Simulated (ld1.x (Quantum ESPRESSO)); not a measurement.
## Pseudopotential generation for Sn

- system: tin (Sn, Z = 50), core [Ar] 3d10, reference valence 4s2 4p6 4d10 5s2 5p2, valence charge 22.
- method: TM potential, PBE, scalar-relativistic, made with ld1.x (Quantum ESPRESSO) 7.5

Input file:
```
 &input
   title='Sn', zed=50., rel=1, dft='PBE', iswitch=3,
   config='[Kr] 4d10 4f-2 5s2 5p2',
   nld=4, rlderiv=1.40, eminld=-12.0, emaxld=5.0, deld=0.04
 /
 &inputp
   pseudotype=2, tm=.true., lloc=0,
   nlcc=.true., rcore=0.35,
   file_pseudopw='Sn.UPF', file_wfcaegen='ae.wfc', file_wfcncgen='nc.wfc', file_beta='beta', file_chi='chi'
 /
4
4P  2  1   6.00   0.00  1.30  1.30  0.0
4D  3  2  10.00   0.00  0.40  0.40  0.0
4F  4  3  -2.00   0.20  1.05  1.05  0.0
4S  1  0   2.00   0.00  1.10  1.10  0.0
 &test
   configts(1)='4s2 4p6 4d10 5s2 5p2'
 /
```

Command:
```bash
ld1.x < Sn.in > Sn.out
```

Output:
```
     Program LD1 v.7.5
     --------------------------- All-electron run ----------------------------

     Sn
     scalar relativistic calculation

     atomic number is 50.00
     dft =PBE   lsd =0 sic =0 latt =0  beta=0.20 tr2=1.0E-14
     Exchange-correlation= PBE
                           (   1   4   3   4   0   0   0)
     mesh =1243 r(mesh) = 100.78374 a.u. xmin = -7.00 dx = 0.01250
     1 Ry =  13.60569312 eV, c = 137.03599908

     n l     nl                  e(Ry)          e(Ha)          e(eV)
     1 0     1S 1( 2.00)     -2132.5094     -1066.2547    -29014.2686
     2 0     2S 1( 2.00)      -321.9321      -160.9660     -4380.1088
     2 1     2P 1( 6.00)      -288.9932      -144.4966     -3931.9523
     3 0     3S 1( 2.00)       -62.1247       -31.0624      -845.2497
     3 1     3P 1( 6.00)       -51.3616       -25.6808      -698.8107
     4 0     4S 1( 2.00)        -9.8437        -4.9218      -133.9301
     4 1     4P 1( 6.00)        -6.5928        -3.2964       -89.7001
     3 2     3D 1(10.00)       -34.7961       -17.3980      -473.4246
     4 2     4D 1(10.00)        -1.8991        -0.9496       -25.8391
     5 0     5S 1( 2.00)        -0.7753        -0.3877       -10.5488
     5 1     5P 1( 2.00)        -0.2715        -0.1358        -3.6941

     final scf error:  8.2E-15 reached in  31 iterations

     Etot =  -12354.410875 Ry,   -6177.205437 Ha, -168090.323077 eV

     Ekin =   12899.149735 Ry,    6449.574868 Ha,  175501.872843 eV
     Encl =  -29875.374000 Ry,  -14937.687000 Ha, -406475.170578 eV
     Eh   =    4951.344976 Ry,    2475.672488 Ha,   67366.480290 eV
     Exc  =    -329.531586 Ry,    -164.765793 Ha,   -4483.505633 eV

     normalization and overlap integrals

     s(1S/1S) =  1.000000  <r> =   0.0291  <r2> =    0.0011  r(max) =   0.0188
     s(2S/2S) =  1.000000  <r> =   0.1255  <r2> =    0.0186  r(max) =   0.1054
     s(2P/2P) =  1.000000  <r> =   0.1096  <r2> =    0.0147  r(max) =   0.0853
     s(3S/3S) =  1.000000  <r> =   0.3393  <r2> =    0.1317  r(max) =   0.3090
     s(3P/3P) =  1.000000  <r> =   0.3377  <r2> =    0.1323  r(max) =   0.3013
     s(4S/4S) =  1.000000  <r> =   0.8186  <r2> =    0.7582  r(max) =   0.7412
     s(4P/4P) =  1.000000  <r> =   0.8859  <r2> =    0.8969  r(max) =   0.7890
     s(3D/3D) =  1.000000  <r> =   0.3146  <r2> =    0.1175  r(max) =   0.2498
     s(4D/4D) =  1.000000  <r> =   1.0991  <r2> =    1.4383  r(max) =   0.8829
     s(5S/5S) =  1.000000  <r> =   2.3966  <r2> =    6.5684  r(max) =   2.0147
     s(5P/5P) =  1.000000  <r> =   3.2510  <r2> =   12.4120  r(max) =   2.5548

     ------------------------ End of All-electron run ------------------------

     --------------------- Generating NC pseudopotential ---------------------

      Generating local pot.: lloc=0, matching radius rcloc =   1.1000

      Computing core charge for nlcc:

       r > 0.35 : true rho core
       r < 0.35 : rho core = a sin(br)/r    a= 215.56  b=   6.82

      Integrated core pseudo-charge :  22.06

      Wfc   4P  rcut= 1.301  Using Troullier-Martins method

      Wfc   4D  rcut= 0.402  Using Troullier-Martins method

      Wfc   4F  rcut= 1.039  Using Troullier-Martins method

       Warning: n=3, l=2 expected 0 nodes, found 2
       Setting wfc to zero for this iteration
       (This warning will only be printed once per wavefunction)

     ------------------- End of pseudopotential generation -------------------

     --------------------------- All-electron run ----------------------------

     Sn
     scalar relativistic calculation

     atomic number is 50.00
     dft =PBE   lsd =0 sic =0 latt =0  beta=0.20 tr2=1.0E-14
     Exchange-correlation= PBE
                           (   1   4   3   4   0   0   0)
     mesh =1243 r(mesh) = 100.78374 a.u. xmin = -7.00 dx = 0.01250
     1 Ry =  13.60569312 eV, c = 137.03599908

     n l     nl                  e(Ry)          e(Ha)          e(eV)
     1 0     1S 1( 2.00)     -2132.5094     -1066.2547    -29014.2686
     2 0     2S 1( 2.00)      -321.9321      -160.9660     -4380.1088
     2 1     2P 1( 6.00)      -288.9932      -144.4966     -3931.9523
     3 0     3S 1( 2.00)       -62.1247       -31.0624      -845.2497
     3 1     3P 1( 6.00)       -51.3616       -25.6808      -698.8107
     4 0     4S 1( 2.00)        -9.8437        -4.9218      -133.9301
     4 1     4P 1( 6.00)        -6.5928        -3.2964       -89.7001
     3 2     3D 1(10.00)       -34.7961       -17.3980      -473.4246
     4 2     4D 1(10.00)        -1.8991        -0.9496       -25.8391
     5 0     5S 1( 2.00)        -0.7753        -0.3877       -10.5488
     5 1     5P 1( 2.00)        -0.2715        -0.1358        -3.6941

     final scf error:  8.2E-15 reached in  31 iterations

     Etot =  -12354.410875 Ry,   -6177.205437 Ha, -168090.323077 eV

     Ekin =   12899.149735 Ry,    6449.574868 Ha,  175501.872843 eV
     Encl =  -29875.374000 Ry,  -14937.687000 Ha, -406475.170578 eV
     Eh   =    4951.344976 Ry,    2475.672488 Ha,   67366.480290 eV
     Exc  =    -329.531586 Ry,    -164.765793 Ha,   -4483.505633 eV

     normalization and overlap integrals

     s(1S/1S) =  1.000000  <r> =   0.0291  <r2> =    0.0011  r(max) =   0.0188
     s(2S/2S) =  1.000000  <r> =   0.1255  <r2> =    0.0186  r(max) =   0.1054
     s(2P/2P) =  1.000000  <r> =   0.1096  <r2> =    0.0147  r(max) =   0.0853
     s(3S/3S) =  1.000000  <r> =   0.3393  <r2> =    0.1317  r(max) =   0.3090
     s(3P/3P) =  1.000000  <r> =   0.3377  <r2> =    0.1323  r(max) =   0.3013
     s(4S/4S) =  1.000000  <r> =   0.8186  <r2> =    0.7582  r(max) =   0.7412
     s(4P/4P) =  1.000000  <r> =   0.8859  <r2> =    0.8969  r(max) =   0.7890
     s(3D/3D) =  1.000000  <r> =   0.3146  <r2> =    0.1175  r(max) =   0.2498
     s(4D/4D) =  1.000000  <r> =   1.0991  <r2> =    1.4383  r(max) =   0.8829
     s(5S/5S) =  1.000000  <r> =   2.3966  <r2> =    6.5684  r(max) =   2.0147
     s(5P/5P) =  1.000000  <r> =   3.2510  <r2> =   12.4120  r(max) =   2.5548

     ------------------------ End of All-electron run ------------------------

     Computing logarithmic derivative in   1.39340

       Warning: n=1, l=0 expected 0 nodes, found 1
       Setting wfc to zero for this iteration
       (This warning will only be printed once per wavefunction)

       Warning: n=2, l=1 expected 0 nodes, found 1
       Setting wfc to zero for this iteration
       (This warning will only be printed once per wavefunction)

       Warning: n=2, l=0 expected 1 nodes, found 2
       Setting wfc to zero for this iteration
       (This warning will only be printed once per wavefunction)

       Warning: n=3, l=1 expected 1 nodes, found 3
       Setting wfc to zero for this iteration
       (This warning will only be printed once per wavefunction)

 %%%%%%%%%%%%%%%%%%%%%%%%%%%%%%%%%%%%%%%%%%%%%%%%%%%%%%%%%%%%%%%%%%%%%%%%%%%%%%
     Error in routine run_pseudo (1):
     Errors in PS-KS equation
 %%%%%%%%%%%%%%%%%%%%%%%%%%%%%%%%%%%%%%%%%%%%%%%%%%%%%%%%%%%%%%%%%%%%%%%%%%%%%%

     stopping ...
```

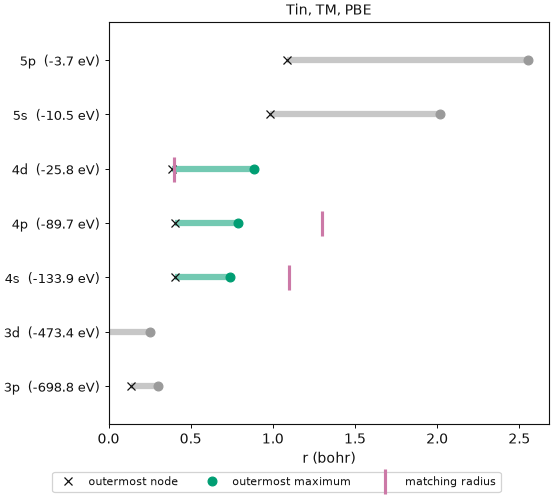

Outer shells of the all-electron reference atom: each bar runs from the outermost node (or the nucleus) to the outermost maximum of u(r); the tick is the radius chosen for the pseudo-wave. Shells without a tick have no pseudo-wave of their own. Levels, nodes and maxima are from ld1.x, scalar-relativistic.

- Radii against the shells: 4s: 1.10 bohr, outside the maximum; 4p: 1.30 bohr, outside the maximum; 4d: 0.40 bohr, between node and maximum.

What the run reported:

| quantity | value |
| --- | --- |
| outcome | ended with an error |
| hardware | 1 CPU thread, shared host |
| wall time | 3.8 s |

What went wrong:

The generator stopped with the message “run_pseudo: Errors in PS-KS equation”. In words: the pseudo-atom solver did not find the valence states with the expected number of nodes, which is the usual sign of a ghost state.
